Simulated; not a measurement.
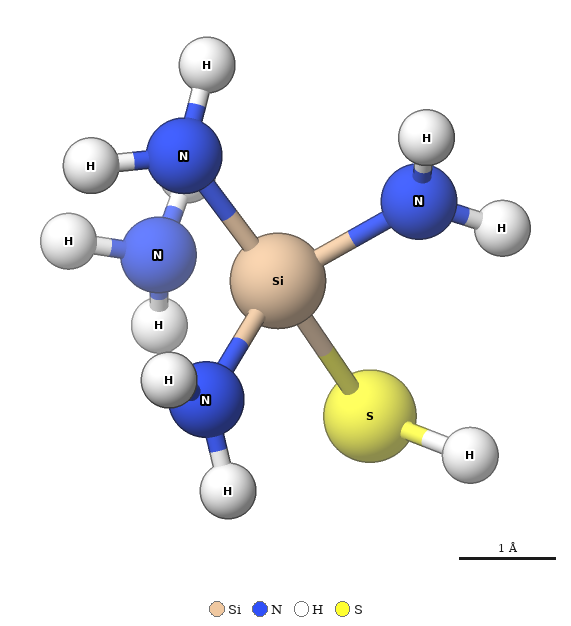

Figure 1. The starting structure (ball-and-stick view, seen at a tilt).

**SiN4H10S: molecular dynamics (part 1 of 3)**

The run: molecular dynamics of SiN4H10S. Method and program: RHF/6-31G*.

It belongs to a series of runs on one base structure; here: dynamics from the highest image of the converged band.

Log:
```
Engine: dft, aarch64-unknown-linux-gnu
Functional definition: HF
  exchange = exact_x
  correlation = 0
1334 factors; integrals over basis functions are off by at most 6.6e-4 eV
mean field evaluation 1: about -24759.4517 eV, gradient 5.3e1 eV
mean field evaluation 2: about -24759.5710 eV, gradient 5.3e1 eV
mean field evaluation 4: about -24765.6517 eV, gradient 3.8e0 eV
mean field evaluation 8: about -24765.7075 eV, gradient 1.8e-1 eV
mean field -24765.70770594 eV, -910.1229713938 hartree, gradient 2.5e-5 eV, S^2 0.000000; 0 other end points of the search recorded, 0 dependent functions left out
the calculation of the forces begins
reference -24765.70770594 eV, -910.1229713938 hartree; 34, 34 occupied and 84, 84 virtual orbitals, 1334 factors
md step     0: t =     0.00 fs  T =   100.0 K  F+E_penalty+E_count = -24765.70770594 eV  E_kin = 0.180964 eV  conserved = -24765.52674194 eV  (34 SCF iters)
these checks for a lower state are left out or cut short: starts, cluster_reference, orbital_swaps, neighbouring_geometries, increment
1334 factors; integrals over basis functions are off by at most 6.6e-4 eV
mean field evaluation 16: about -24765.7023 eV, gradient 5.3e-4 eV
mean field -24765.70232332 eV, -910.1227735862 hartree, gradient 3.0e-5 eV, S^2 0.000000; 0 other end points of the search recorded, 0 dependent functions left out
the calculation of the forces begins
reference -24765.70232332 eV, -910.1227735862 hartree; 34, 34 occupied and 84, 84 virtual orbitals, 1334 factors
md step     1: t =     0.50 fs  T =    97.1 K  F+E_penalty+E_count = -24765.70232332 eV  E_kin = 0.175704 eV  conserved = -24765.52661893 eV  (33 SCF iters)
[... from here on the SCF iterations and repeated set-up lines of each step are left out, up to the last step ...]
md step     2: t =     1.00 fs  T =    89.5 K  F+E_penalty+E_count = -24765.68819551 eV  E_kin = 0.161916 eV  conserved = -24765.52627981 eV  (33 SCF iters)
md step     3: t =     1.50 fs  T =    80.0 K  F+E_penalty+E_count = -24765.67059408 eV  E_kin = 0.144706 eV  conserved = -24765.52588782 eV  (33 SCF iters)
md step     4: t =     2.00 fs  T =    71.8 K  F+E_penalty+E_count = -24765.65556459 eV  E_kin = 0.129919 eV  conserved = -24765.52564594 eV  (26 SCF iters)
md step     5: t =     2.50 fs  T =    67.0 K  F+E_penalty+E_count = -24765.64684813 eV  E_kin = 0.121179 eV  conserved = -24765.52566873 eV  (26 SCF iters)
md step     6: t =     3.00 fs  T =    65.3 K  F+E_penalty+E_count = -24765.64413664 eV  E_kin = 0.118225 eV  conserved = -24765.52591142 eV  (26 SCF iters)
md step     7: t =     3.50 fs  T =    64.9 K  F+E_penalty+E_count = -24765.64373866 eV  E_kin = 0.117533 eV  conserved = -24765.52620613 eV  (26 SCF iters)
md step     8: t =     4.00 fs  T =    63.4 K  F+E_penalty+E_count = -24765.64110586 eV  E_kin = 0.114728 eV  conserved = -24765.52637807 eV  (26 SCF iters)
md step     9: t =     4.50 fs  T =    59.2 K  F+E_penalty+E_count = -24765.63352316 eV  E_kin = 0.107181 eV  conserved = -24765.52634204 eV  (33 SCF iters)
md step    10: t =     5.00 fs  T =    52.7 K  F+E_penalty+E_count = -24765.62147214 eV  E_kin = 0.095344 eV  conserved = -24765.52612842 eV  (26 SCF iters)
md step    11: t =     5.50 fs  T =    45.5 K  F+E_penalty+E_count = -24765.60821260 eV  E_kin = 0.082365 eV  conserved = -24765.52584767 eV  (26 SCF iters)
md step    12: t =     6.00 fs  T =    40.0 K  F+E_penalty+E_count = -24765.59808278 eV  E_kin = 0.072450 eV  conserved = -24765.52563238 eV  (27 SCF iters)
md step    13: t =     6.50 fs  T =    38.0 K  F+E_penalty+E_count = -24765.59442717 eV  E_kin = 0.068846 eV  conserved = -24765.52558154 eV  (27 SCF iters)
md step    14: t =     7.00 fs  T =    40.0 K  F+E_penalty+E_count = -24765.59803141 eV  E_kin = 0.072307 eV  conserved = -24765.52572480 eV  (27 SCF iters)
md step    15: t =     7.50 fs  T =    44.6 K  F+E_penalty+E_count = -24765.60665902 eV  E_kin = 0.080650 eV  conserved = -24765.52600930 eV  (26 SCF iters)
md step    16: t =     8.00 fs  T =    49.5 K  F+E_penalty+E_count = -24765.61589363 eV  E_kin = 0.089578 eV  conserved = -24765.52631568 eV  (33 SCF iters)
md step    17: t =     8.50 fs  T =    52.2 K  F+E_penalty+E_count = -24765.62102058 eV  E_kin = 0.094518 eV  conserved = -24765.52650214 eV  (33 SCF iters)
md step    18: t =     9.00 fs  T =    51.3 K  F+E_penalty+E_count = -24765.61922800 eV  E_kin = 0.092758 eV  conserved = -24765.52646996 eV  (33 SCF iters)
md step    19: t =     9.50 fs  T =    46.9 K  F+E_penalty+E_count = -24765.61110306 eV  E_kin = 0.084879 eV  conserved = -24765.52622419 eV  (33 SCF iters)
md step    20: t =    10.00 fs  T =    41.2 K  F+E_penalty+E_count = -24765.60049838 eV  E_kin = 0.074607 eV  conserved = -24765.52589178 eV  (26 SCF iters)
md step    21: t =    10.50 fs  T =    37.0 K  F+E_penalty+E_count = -24765.59254677 eV  E_kin = 0.066884 eV  conserved = -24765.52566263 eV  (27 SCF iters)
md step    22: t =    11.00 fs  T =    36.0 K  F+E_penalty+E_count = -24765.59076633 eV  E_kin = 0.065095 eV  conserved = -24765.52567131 eV  (26 SCF iters)
md step    23: t =    11.50 fs  T =    38.2 K  F+E_penalty+E_count = -24765.59502702 eV  E_kin = 0.069122 eV  conserved = -24765.52590472 eV  (35 SCF iters)
md step    24: t =    12.00 fs  T =    41.7 K  F+E_penalty+E_count = -24765.60174289 eV  E_kin = 0.075529 eV  conserved = -24765.52621405 eV  (26 SCF iters)
md step    25: t =    12.50 fs  T =    44.0 K  F+E_penalty+E_count = -24765.60612664 eV  E_kin = 0.079710 eV  conserved = -24765.52641663 eV  (26 SCF iters)
md step    26: t =    13.00 fs  T =    43.4 K  F+E_penalty+E_count = -24765.60498443 eV  E_kin = 0.078578 eV  conserved = -24765.52640623 eV  (26 SCF iters)
md step    27: t =    13.50 fs  T =    39.9 K  F+E_penalty+E_count = -24765.59839697 eV  E_kin = 0.072202 eV  conserved = -24765.52619469 eV  (26 SCF iters)
md step    28: t =    14.00 fs  T =    35.2 K  F+E_penalty+E_count = -24765.58958225 eV  E_kin = 0.063694 eV  conserved = -24765.52588788 eV  (26 SCF iters)
md step    29: t =    14.50 fs  T =    31.9 K  F+E_penalty+E_count = -24765.58327878 eV  E_kin = 0.057653 eV  conserved = -24765.52562609 eV  (27 SCF iters)
md step    30: t =    15.00 fs  T =    32.1 K  F+E_penalty+E_count = -24765.58355294 eV  E_kin = 0.058028 eV  conserved = -24765.52552509 eV  (27 SCF iters)
md step    31: t =    15.50 fs  T =    36.7 K  F+E_penalty+E_count = -24765.59197278 eV  E_kin = 0.066339 eV  conserved = -24765.52563334 eV  (26 SCF iters)
md step    32: t =    16.00 fs  T =    44.7 K  F+E_penalty+E_count = -24765.60684091 eV  E_kin = 0.080926 eV  conserved = -24765.52591466 eV  (26 SCF iters)
md step    33: t =    16.50 fs  T =    53.9 K  F+E_penalty+E_count = -24765.62377606 eV  E_kin = 0.097518 eV  conserved = -24765.52625765 eV  (25 SCF iters)
md step    34: t =    17.00 fs  T =    61.3 K  F+E_penalty+E_count = -24765.63746892 eV  E_kin = 0.110952 eV  conserved = -24765.52651667 eV  (33 SCF iters)
md step    35: t =    17.50 fs  T =    64.9 K  F+E_penalty+E_count = -24765.64396057 eV  E_kin = 0.117388 eV  conserved = -24765.52657207 eV  (33 SCF iters)
md step    36: t =    18.00 fs  T =    64.1 K  F+E_penalty+E_count = -24765.64246881 eV  E_kin = 0.116073 eV  conserved = -24765.52639554 eV  (33 SCF iters)
md step    37: t =    18.50 fs  T =    60.6 K  F+E_penalty+E_count = -24765.63577988 eV  E_kin = 0.109700 eV  conserved = -24765.52608015 eV  (32 SCF iters)
md step    38: t =    19.00 fs  T =    56.9 K  F+E_penalty+E_count = -24765.62878214 eV  E_kin = 0.102980 eV  conserved = -24765.52580170 eV  (26 SCF iters)
md step    39: t =    19.50 fs  T =    55.3 K  F+E_penalty+E_count = -24765.62576575 eV  E_kin = 0.100049 eV  conserved = -24765.52571713 eV  (26 SCF iters)
md step    40: t =    20.00 fs  T =    56.5 K  F+E_penalty+E_count = -24765.62803737 eV  E_kin = 0.102173 eV  conserved = -24765.52586396 eV  (26 SCF iters)
md step    41: t =    20.50 fs  T =    59.2 K  F+E_penalty+E_count = -24765.63334471 eV  E_kin = 0.107204 eV  conserved = -24765.52614062 eV  (26 SCF iters)
md step    42: t =    21.00 fs  T =    61.4 K  F+E_penalty+E_count = -24765.63740433 eV  E_kin = 0.111023 eV  conserved = -24765.52638131 eV  (26 SCF iters)
md step    43: t =    21.50 fs  T =    60.8 K  F+E_penalty+E_count = -24765.63643775 eV  E_kin = 0.109979 eV  conserved = -24765.52645838 eV  (26 SCF iters)
md step    44: t =    22.00 fs  T =    56.8 K  F+E_penalty+E_count = -24765.62917104 eV  E_kin = 0.102830 eV  conserved = -24765.52634083 eV  (26 SCF iters)
md step    45: t =    22.50 fs  T =    50.4 K  F+E_penalty+E_count = -24765.61736160 eV  E_kin = 0.091270 eV  conserved = -24765.52609120 eV  (26 SCF iters)
md step    46: t =    23.00 fs  T =    43.7 K  F+E_penalty+E_count = -24765.60485443 eV  E_kin = 0.079030 eV  conserved = -24765.52582420 eV  (26 SCF iters)
md step    47: t =    23.50 fs  T =    38.8 K  F+E_penalty+E_count = -24765.59579963 eV  E_kin = 0.070146 eV  conserved = -24765.52565394 eV  (27 SCF iters)
md step    48: t =    24.00 fs  T =    37.1 K  F+E_penalty+E_count = -24765.59285454 eV  E_kin = 0.067204 eV  conserved = -24765.52565082 eV  (26 SCF iters)
md step    49: t =    24.50 fs  T =    38.8 K  F+E_penalty+E_count = -24765.59607228 eV  E_kin = 0.070257 eV  conserved = -24765.52581547 eV  (35 SCF iters)
md step    50: t =    25.00 fs  T =    42.4 K  F+E_penalty+E_count = -24765.60289520 eV  E_kin = 0.076818 eV  conserved = -24765.52607697 eV  (26 SCF iters)
md step    51: t =    25.50 fs  T =    45.8 K  F+E_penalty+E_count = -24765.60927797 eV  E_kin = 0.082961 eV  conserved = -24765.52631733 eV  (33 SCF iters)
md step    52: t =    26.00 fs  T =    47.0 K  F+E_penalty+E_count = -24765.61153543 eV  E_kin = 0.085115 eV  conserved = -24765.52642005 eV  (33 SCF iters)
md step    53: t =    26.50 fs  T =    45.2 K  F+E_penalty+E_count = -24765.60813867 eV  E_kin = 0.081810 eV  conserved = -24765.52632915 eV  (33 SCF iters)
md step    54: t =    27.00 fs  T =    41.1 K  F+E_penalty+E_count = -24765.60054365 eV  E_kin = 0.074453 eV  conserved = -24765.52609066 eV  (33 SCF iters)
md step    55: t =    27.50 fs  T =    36.8 K  F+E_penalty+E_count = -24765.59244487 eV  E_kin = 0.066603 eV  conserved = -24765.52584143 eV  (26 SCF iters)
md step    56: t =    28.00 fs  T =    34.2 K  F+E_penalty+E_count = -24765.58767031 eV  E_kin = 0.061938 eV  conserved = -24765.52573200 eV  (27 SCF iters)
md step    57: t =    28.50 fs  T =    34.3 K  F+E_penalty+E_count = -24765.58789551 eV  E_kin = 0.062067 eV  conserved = -24765.52582837 eV  (27 SCF iters)
md step    58: t =    29.00 fs  T =    36.2 K  F+E_penalty+E_count = -24765.59164774 eV  E_kin = 0.065581 eV  conserved = -24765.52606637 eV  (26 SCF iters)
md step    59: t =    29.50 fs  T =    38.1 K  F+E_penalty+E_count = -24765.59526707 eV  E_kin = 0.068968 eV  conserved = -24765.52629920 eV  (26 SCF iters)
md step    60: t =    30.00 fs  T =    38.0 K  F+E_penalty+E_count = -24765.59514039 eV  E_kin = 0.068748 eV  conserved = -24765.52639199 eV  (26 SCF iters)
md step    61: t =    30.50 fs  T =    35.1 K  F+E_penalty+E_count = -24765.58978160 eV  E_kin = 0.063487 eV  conserved = -24765.52629487 eV  (25 SCF iters)
md step    62: t =    31.00 fs  T =    30.2 K  F+E_penalty+E_count = -24765.58063783 eV  E_kin = 0.054583 eV  conserved = -24765.52605489 eV  (26 SCF iters)
md step    63: t =    31.50 fs  T =    25.2 K  F+E_penalty+E_count = -24765.57139705 eV  E_kin = 0.045617 eV  conserved = -24765.52578016 eV  (27 SCF iters)
md step    64: t =    32.00 fs  T =    22.5 K  F+E_penalty+E_count = -24765.56631782 eV  E_kin = 0.040730 eV  conserved = -24765.52558753 eV  (26 SCF iters)
md step    65: t =    32.50 fs  T =    23.7 K  F+E_penalty+E_count = -24765.56839844 eV  E_kin = 0.042842 eV  conserved = -24765.52555625 eV  (26 SCF iters)
md step    66: t =    33.00 fs  T =    29.0 K  F+E_penalty+E_count = -24765.57812771 eV  E_kin = 0.052428 eV  conserved = -24765.52569949 eV  (25 SCF iters)
md step    67: t =    33.50 fs  T =    37.2 K  F+E_penalty+E_count = -24765.59327757 eV  E_kin = 0.067318 eV  conserved = -24765.52595953 eV  (25 SCF iters)
md step    68: t =    34.00 fs  T =    46.2 K  F+E_penalty+E_count = -24765.60981476 eV  E_kin = 0.083587 eV  conserved = -24765.52622805 eV  (25 SCF iters)
md step    69: t =    34.50 fs  T =    53.7 K  F+E_penalty+E_count = -24765.62359974 eV  E_kin = 0.097211 eV  conserved = -24765.52638857 eV  (33 SCF iters)
md step    70: t =    35.00 fs  T =    58.5 K  F+E_penalty+E_count = -24765.63218928 eV  E_kin = 0.105818 eV  conserved = -24765.52637127 eV  (33 SCF iters)
md step    71: t =    35.50 fs  T =    60.6 K  F+E_penalty+E_count = -24765.63589237 eV  E_kin = 0.109697 eV  conserved = -24765.52619540 eV  (33 SCF iters)
md step    72: t =    36.00 fs  T =    61.6 K  F+E_penalty+E_count = -24765.63744006 eV  E_kin = 0.111470 eV  conserved = -24765.52597016 eV  (33 SCF iters)
md step    73: t =    36.50 fs  T =    63.3 K  F+E_penalty+E_count = -24765.64029674 eV  E_kin = 0.114460 eV  conserved = -24765.52583673 eV  (25 SCF iters)
md step    74: t =    37.00 fs  T =    66.7 K  F+E_penalty+E_count = -24765.64651290 eV  E_kin = 0.120634 eV  conserved = -24765.52587888 eV  (35 SCF iters)
md step    75: t =    37.50 fs  T =    71.5 K  F+E_penalty+E_count = -24765.65544661 eV  E_kin = 0.129376 eV  conserved = -24765.52607053 eV  (26 SCF iters)
md step    76: t =    38.00 fs  T =    76.2 K  F+E_penalty+E_count = -24765.66415024 eV  E_kin = 0.137852 eV  conserved = -24765.52629788 eV  (26 SCF iters)
md step    77: t =    38.50 fs  T =    78.8 K  F+E_penalty+E_count = -24765.66909164 eV  E_kin = 0.142654 eV  conserved = -24765.52643758 eV  (33 SCF iters)
md step    78: t =    39.00 fs  T =    78.3 K  F+E_penalty+E_count = -24765.66806100 eV  E_kin = 0.141638 eV  conserved = -24765.52642303 eV  (33 SCF iters)
md step    79: t =    39.50 fs  T =    74.6 K  F+E_penalty+E_count = -24765.66121971 eV  E_kin = 0.134951 eV  conserved = -24765.52626854 eV  (33 SCF iters)
md step    80: t =    40.00 fs  T =    69.0 K  F+E_penalty+E_count = -24765.65091951 eV  E_kin = 0.124873 eV  conserved = -24765.52604630 eV  (26 SCF iters)
md step    81: t =    40.50 fs  T =    63.4 K  F+E_penalty+E_count = -24765.64059525 eV  E_kin = 0.114747 eV  conserved = -24765.52584850 eV  (26 SCF iters)
md step    82: t =    41.00 fs  T =    59.4 K  F+E_penalty+E_count = -24765.63332522 eV  E_kin = 0.107576 eV  conserved = -24765.52574950 eV  (26 SCF iters)
md step    83: t =    41.50 fs  T =    58.0 K  F+E_penalty+E_count = -24765.63065404 eV  E_kin = 0.104873 eV  conserved = -24765.52578104 eV  (26 SCF iters)
md step    84: t =    42.00 fs  T =    58.7 K  F+E_penalty+E_count = -24765.63209638 eV  E_kin = 0.106176 eV  conserved = -24765.52592025 eV  (27 SCF iters)
md step    85: t =    42.50 fs  T =    60.5 K  F+E_penalty+E_count = -24765.63550183 eV  E_kin = 0.109404 eV  conserved = -24765.52609739 eV  (26 SCF iters)
md step    86: t =    43.00 fs  T =    61.9 K  F+E_penalty+E_count = -24765.63815610 eV  E_kin = 0.111934 eV  conserved = -24765.52622218 eV  (33 SCF iters)
md step    87: t =    43.50 fs  T =    61.9 K  F+E_penalty+E_count = -24765.63818281 eV  E_kin = 0.111956 eV  conserved = -24765.52622648 eV  (33 SCF iters)
md step    88: t =    44.00 fs  T =    60.5 K  F+E_penalty+E_count = -24765.63557773 eV  E_kin = 0.109472 eV  conserved = -24765.52610554 eV  (33 SCF iters)
md step    89: t =    44.50 fs  T =    58.7 K  F+E_penalty+E_count = -24765.63224727 eV  E_kin = 0.106315 eV  conserved = -24765.52593226 eV  (33 SCF iters)
md step    90: t =    45.00 fs  T =    58.0 K  F+E_penalty+E_count = -24765.63086967 eV  E_kin = 0.105049 eV  conserved = -24765.52582079 eV  (26 SCF iters)
md step    91: t =    45.50 fs  T =    59.3 K  F+E_penalty+E_count = -24765.63314653 eV  E_kin = 0.107291 eV  conserved = -24765.52585521 eV  (26 SCF iters)
md step    92: t =    46.00 fs  T =    62.2 K  F+E_penalty+E_count = -24765.63853659 eV  E_kin = 0.112507 eV  conserved = -24765.52602909 eV  (26 SCF iters)
md step    93: t =    46.50 fs  T =    65.3 K  F+E_penalty+E_count = -24765.64435120 eV  E_kin = 0.118101 eV  conserved = -24765.52625020 eV  (26 SCF iters)
md step    94: t =    47.00 fs  T =    66.7 K  F+E_penalty+E_count = -24765.64715799 eV  E_kin = 0.120757 eV  conserved = -24765.52640096 eV  (33 SCF iters)
md step    95: t =    47.50 fs  T =    65.3 K  F+E_penalty+E_count = -24765.64458209 eV  E_kin = 0.118174 eV  conserved = -24765.52640825 eV  (33 SCF iters)
md step    96: t =    48.00 fs  T =    60.9 K  F+E_penalty+E_count = -24765.63645574 eV  E_kin = 0.110182 eV  conserved = -24765.52627393 eV  (33 SCF iters)
md step    97: t =    48.50 fs  T =    54.6 K  F+E_penalty+E_count = -24765.62482084 eV  E_kin = 0.098759 eV  conserved = -24765.52606164 eV  (26 SCF iters)
```

A run of the calculation behind this (16 atoms in its input) took 8.3 min of wall time on 2 threads of Arm Neoverse V1, with a peak memory of 0.29 GiB. The command was `dft run input.yaml --threads 2 --pin off --max-ram 3072MiB --backend cpu --events-out ev --progress --plain --runs-dir out`. The host was shared with other jobs. The program was a development build.
